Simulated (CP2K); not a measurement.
**RM1 run of C3H6S (SMILES C/C=C/S)**

Aim: the vertical singlet–triplet gap of C3H6S at RM1, from 2 runs. 

The results are computed with CP2K 2026.2.

### 1 The molecule

C3H6S: 10 atoms, total charge 0, spin state singlet. As SMILES, `C/C=C/S`. The shape is that of a GFN2-xTB optimisation. This is one conformer, not always the lowest.

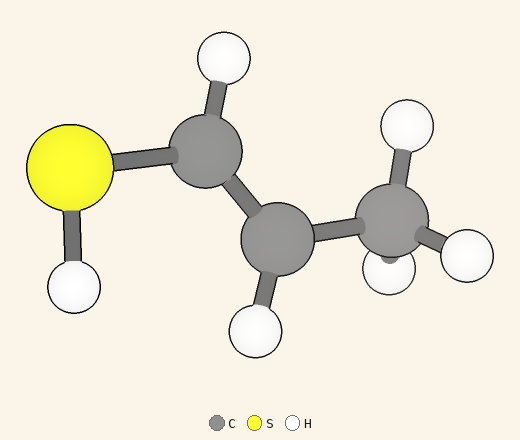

Viewed from a chosen angle; carbon grey, sulfur yellow, hydrogen white.

### 2 Energy and forces at RM1

File molecule.pdb:

```
HETATM    1 C    MOL A   1      -1.075   0.968   0.337  1.00  0.00           C
HETATM    2 C    MOL A   1       0.042   0.182  -0.262  1.00  0.00           C
HETATM    3 C    MOL A   1       0.554  -0.907   0.290  1.00  0.00           C
HETATM    4 S    MOL A   1       1.866  -1.872  -0.367  1.00  0.00           S
HETATM    5 H    MOL A   1      -1.920   1.002  -0.351  1.00  0.00           H
HETATM    6 H    MOL A   1      -1.402   0.530   1.276  1.00  0.00           H
HETATM    7 H    MOL A   1      -0.756   1.994   0.519  1.00  0.00           H
HETATM    8 H    MOL A   1       0.431   0.551  -1.203  1.00  0.00           H
HETATM    9 H    MOL A   1       0.199  -1.310   1.225  1.00  0.00           H
HETATM   10 H    MOL A   1       2.060  -1.138  -1.463  1.00  0.00           H
END
```

File gas.inp:

```
&GLOBAL
  PROJECT gas
  RUN_TYPE ENERGY_FORCE
  PRINT_LEVEL MEDIUM
&END GLOBAL
&FORCE_EVAL
  METHOD Quickstep
  &DFT
    CHARGE 0
    MULTIPLICITY 1
    &QS
      METHOD RM1
      EPS_DEFAULT 1.0E-10
      &SE
        &COULOMB
          CUTOFF [angstrom] 50
          RC_RANGE [angstrom] 0
        &END COULOMB
        &EXCHANGE
          CUTOFF [angstrom] 50
          RC_RANGE [angstrom] 0
        &END EXCHANGE
      &END SE
    &END QS
    &POISSON
      PERIODIC NONE
      POISSON_SOLVER ANALYTIC
    &END POISSON
    &SCF
      SCF_GUESS ATOMIC
      EPS_SCF 1.0E-07
      MAX_SCF 80
      ADDED_MOS 2
      &DIAGONALIZATION
        ALGORITHM STANDARD
      &END DIAGONALIZATION
      &MIXING
        METHOD DIRECT_P_MIXING
        ALPHA 0.4
      &END MIXING
    &END SCF
    &PRINT
      &MOMENTS
        PERIODIC F
        REFERENCE COM
        MAX_MOMENT 1
      &END MOMENTS
      &MO ON
        ENERGIES T
        OCCUPATION_NUMBERS T
        NDIGITS 6
        &EACH
          QS_SCF 0
        &END EACH
        ADD_LAST NUMERIC
      &END MO
      &HIRSHFELD OFF
      &END HIRSHFELD
    &END PRINT
  &END DFT
  &SUBSYS
    &CELL
      ABC [angstrom] 16 15.9 14.7
      PERIODIC NONE
    &END CELL
    &TOPOLOGY
      COORD_FILE_NAME molecule.pdb
      COORD_FILE_FORMAT PDB
      CONN_FILE_FORMAT OFF
      &CENTER_COORDINATES
      &END CENTER_COORDINATES
    &END TOPOLOGY
  &END SUBSYS
  &PRINT
    &FORCES ON
    &END FORCES
  &END PRINT
&END FORCE_EVAL
```

Command:

```
$ OMP_NUM_THREADS=1 cp2k.psmp gas.inp > gas.out
```

What it wrote:

```text
CP2K| version string:                                       CP2K version 2026.2
[...]
 GLOBAL| Method name                                                        CP2K
[...]
 GLOBAL| Run type                                                   ENERGY_FORCE
[...]
                             - Atoms:                                         10
[...]
                             - Spherical basis functions:                     22
[...]
 Number of electrons:                                                         24
[...]
     1 P_Mix/Diag. 0.40E+00    0.0     0.77510332       -17.7384570245 -1.77E+01
[...]
    22 DIIS/Diag.  0.46E-07    0.0     0.00000007       -23.8496935874 -7.11E-15
  *** SCF run converged in    22 steps ***
  Core-core repulsion energy [eV]:                           1448.09391890006668
  Core Hamiltonian energy [eV]:                              -999.38968501041666
  Two-electron integral energy [eV]:                        -2195.37480191712712
  Electronic energy [eV]:                                   -2097.07708596898010
  Total energy [eV]:                                         -648.98316706891353
  Atomic reference energy [eV]:                               649.41922135781283
  Heat of formation [kcal/mol]:                                10.05565158317308
[...]
 SE_DIPOLE| Moment [Debye]          0.87228282      -1.30481299       0.31794098
 SE_DIPOLE| Derivative [a.u.]       0.00000000       0.00000000       0.00000000
 ENERGY| Total FORCE_EVAL ( QS ) energy [hartree]            -23.849693587434011
 FORCES| Atomic forces [hartree/bohr]
 FORCES|   Atom     x               y               z               |f|
 FORCES|      1  1.28566783E-02 -9.71871704E-03 -6.37606961E-03   1.73321061E-02
 FORCES|      2 -2.23103152E-03  2.19119530E-03  1.85696741E-04   3.13262219E-03
 FORCES|      3  7.52742053E-03 -6.99338813E-03 -1.80295551E-03   1.04316914E-02
 FORCES|      4 -1.04223015E-02  9.85968474E-03  2.67383727E-03   1.45940795E-02
 FORCES|      5 -6.29809383E-03  5.09175957E-04 -2.41969331E-03   6.76610388E-03
 FORCES|      6 -5.90803342E-03  1.41856022E-04  7.62369346E-03   9.64601907E-03
 FORCES|      7  5.27832939E-04  6.52053758E-03  2.56944490E-03   7.02837570E-03
 FORCES|      8  1.35277165E-03  5.37429329E-03 -7.85084885E-03   9.60983075E-03
 FORCES|      9 -1.68088435E-03 -5.04200784E-03  7.88395252E-03   9.50809774E-03
 FORCES|     10  4.27564119E-03 -2.84262989E-03 -2.48705760E-03   5.70500726E-03
 FORCES| Sum    -8.46545056E-16  3.81639165E-17  5.55111512E-17
 FORCES| Total atomic force                                       8.49221117E-16
[...]
```

Run time: 0.28 s. Hardware: 1 thread of Arm Neoverse V1, shared host.

### 3 The triplet

molecule.pdb is that of step 2.

File run.inp:

```
&GLOBAL
 PROJECT_NAME run
 RUN_TYPE ENERGY_FORCE
 PRINT_LEVEL MEDIUM
&END

&FORCE_EVAL
 METHOD Quickstep
 &DFT
  MULTIPLICITY 3
  UNRESTRICTED_KOHN_SHAM T
  &QS
   METHOD RM1
   EPS_DEFAULT 1.0E-10
   &SE
    &COULOMB
     CUTOFF [angstrom] 50
     RC_RANGE [angstrom] 0
    &END
    &EXCHANGE
     CUTOFF [angstrom] 50
     RC_RANGE [angstrom] 0
    &END
   &END
  &END
  &POISSON
   PERIODIC NONE
   POISSON_SOLVER ANALYTIC
  &END
  &SCF
   SCF_GUESS ATOMIC
   EPS_SCF 1.0E-07
   MAX_SCF 40
   &OT
    MINIMIZER DIIS
    PRECONDITIONER FULL_ALL
   &END
   &OUTER_SCF
    EPS_SCF 1.0E-07
    MAX_SCF 5
   &END
  &END
  &PRINT
   &MOMENTS
    PERIODIC F
    REFERENCE COM
    MAX_MOMENT 1
   &END
   &MO_CUBES
    NLUMO 5
    NHOMO -1
    WRITE_CUBE F
   &END
   &HIRSHFELD OFF
   &END
  &END
 &END
 # structure
 &SUBSYS
  &CELL
   ABC 16 15.9 14.7
   PERIODIC NONE
  &END
  &TOPOLOGY
   COORD_FILE_NAME molecule.pdb
   COORD_FILE_FORMAT PDB
   CONN_FILE_FORMAT OFF
   &CENTER_COORDINATES
   &END
  &END
 &END
 &PRINT
  &FORCES ON
  &END
 &END
&END
```

Command:

```
$ OMP_NUM_THREADS=1 cp2k.psmp run.inp > run.out
```

What it wrote:

```text
CP2K| version string:                                       CP2K version 2026.2
[...]
 GLOBAL| Method name                                                        CP2K
[...]
 GLOBAL| Run type                                                   ENERGY_FORCE
[...]
                             - Atoms:                                         10
[...]
                             - Spherical basis functions:                     22
[...]
 Number of electrons:                                                         13
[...]
     1 OT DIIS     0.15E+00    0.0     0.18726514       -19.1001345561 -1.91E+01
[...]
     3 OT DIIS     0.15E+00    0.0     0.00000006       -23.7708227245 -6.79E-12
  *** SCF run converged in     3 steps ***
  Core-core repulsion energy [eV]:                           1448.09391890006668
  Core Hamiltonian energy [eV]:                              -995.12787788522758
  Two-electron integral energy [eV]:                        -2199.60604551563074
  Electronic energy [eV]:                                   -2094.93090064304306
  Total energy [eV]:                                         -646.83698174297615
  Atomic reference energy [eV]:                               649.41922135781283
  Heat of formation [kcal/mol]:                                59.54786486933001
[...]
 SE_DIPOLE| Moment [Debye]          0.23110355      -0.67368165       0.45737439
 SE_DIPOLE| Derivative [a.u.]       0.00000000       0.00000000       0.00000000
 *** WARNING in qs_scf_post_se.F:140 :: Printing of MO cube files not ***
 *** implemented for Semi-Empirical method.                           ***
 ENERGY| Total FORCE_EVAL ( QS ) energy [hartree]            -23.770822724518219
 FORCES| Atomic forces [hartree/bohr]
 FORCES|   Atom     x               y               z               |f|
 FORCES|      1  1.96012677E-02 -1.65618864E-02 -7.63629389E-03   2.67734712E-02
 FORCES|      2 -6.62464225E-02  1.34413756E-01 -6.42498979E-02   1.63045072E-01
 FORCES|      3  8.29951158E-02 -1.48434783E-01  5.77733334E-02   1.79607439E-01
 FORCES|      4 -2.93559388E-02  2.58689037E-02  9.79352319E-03   4.03346552E-02
 FORCES|      5 -6.23229777E-03  5.49310243E-04 -3.24282207E-03   7.04692644E-03
 FORCES|      6 -5.88430383E-03  1.59909043E-04  7.56923911E-03   9.58874252E-03
 FORCES|      7  1.04410733E-03  6.93935358E-03  2.07778020E-03   7.31860360E-03
 FORCES|      8  1.37491650E-03  4.85262607E-03 -7.29692477E-03   8.87037126E-03
 FORCES|      9 -1.62415214E-03 -4.43899219E-03  7.18778547E-03   8.60271944E-03
 FORCES|     10  4.32770770E-03 -3.34819647E-03 -1.97572271E-03   5.81746970E-03
 FORCES| Sum    -1.38777878E-16 -1.73472348E-17 -1.66533454E-16
 FORCES| Total atomic force                                       2.17470957E-16
[...]
```

Run time: 2.3 s. Hardware: 1 thread of Arm Neoverse V1, shared host.

### 4 Outcome

Level: RM1.

| quantity | value |
| --- | --- |
| singlet: total energy | -23.84969 Eh |
| singlet: dipole moment | 1.60 D |
| singlet: HOMO energy | -8.85 eV |
| singlet: LUMO energy | 1.07 eV |
| singlet: HOMO–LUMO gap | 9.93 eV |
| singlet: heat of formation at this unrelaxed shape | 10.1 kcal/mol |
| singlet: largest force on an atom | 0.891 eV/Å |
| triplet: total energy | -23.77082 Eh |
| triplet: dipole moment | 0.85 D |
| triplet: heat of formation at this unrelaxed shape | 59.5 kcal/mol |
| triplet: largest force on an atom | 9.236 eV/Å |
| vertical energy of the triplet above the singlet | 2.146 eV |

At this shape the triplet lies 2.15 eV (207 kJ/mol) above the singlet. The largest force (singlet) is 0.89 eV/Å: the shape isn't a stationary point for this species at this level.
